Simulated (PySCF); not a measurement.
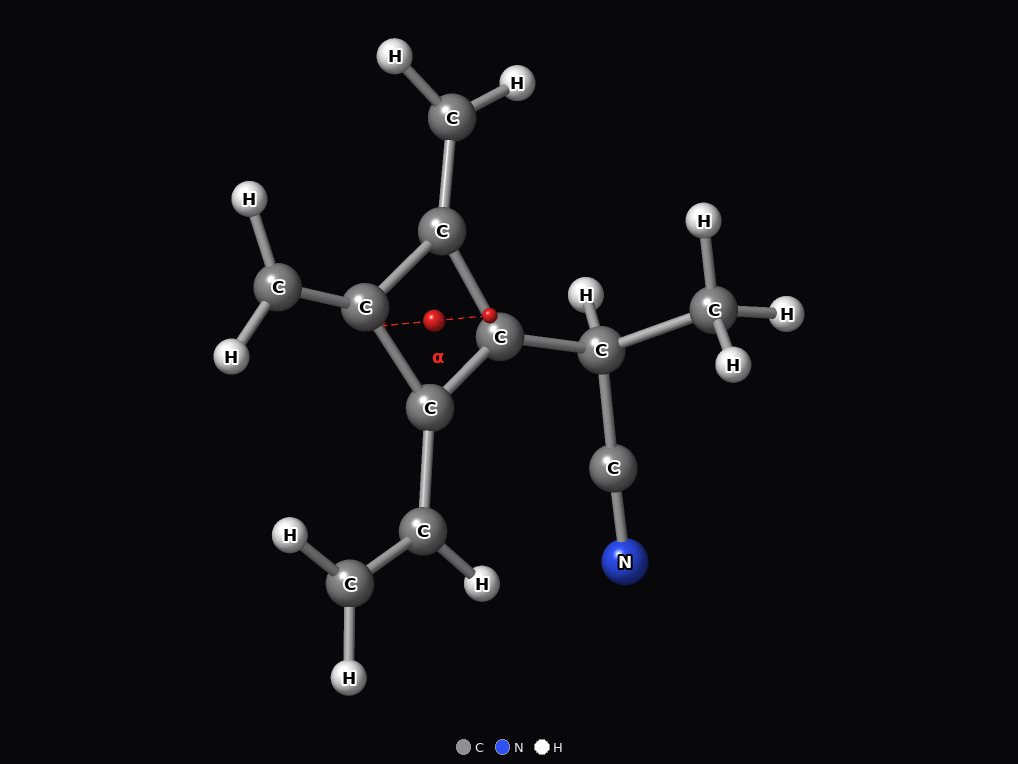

The small points mark where nucleus-independent chemical shifts (NICS) were computed: at the centre of each lettered ring and 1 Å above and below it. Computed geometry: PBE0-D3(BJ)/def2-SVP optimisation. No frequency run is at hand to confirm it as a minimum. Level of theory: GIAO PBE0/pcSseg-1 NMR shielding, non-relativistic, IEF-PCM dichloromethane (PySCF 2.14.0).

Give NICS(0), NICS(1) and the out-of-plane component NICS(1)zz for each ring (means of the two sides).

```
ring  members  NICS(0)  NICS(1)  NICS(1)zz
   α       C4      3.0     −3.2        2.9
```

Values in ppm.

The PBE0/pcSseg-1 NMR shielding run behind this (23 atoms in its input) needed 2.2 min (wall time) on one thread of Arm Neoverse N1, with a peak memory of 1.4 GiB. The host was shared with other jobs, which can slow a run.
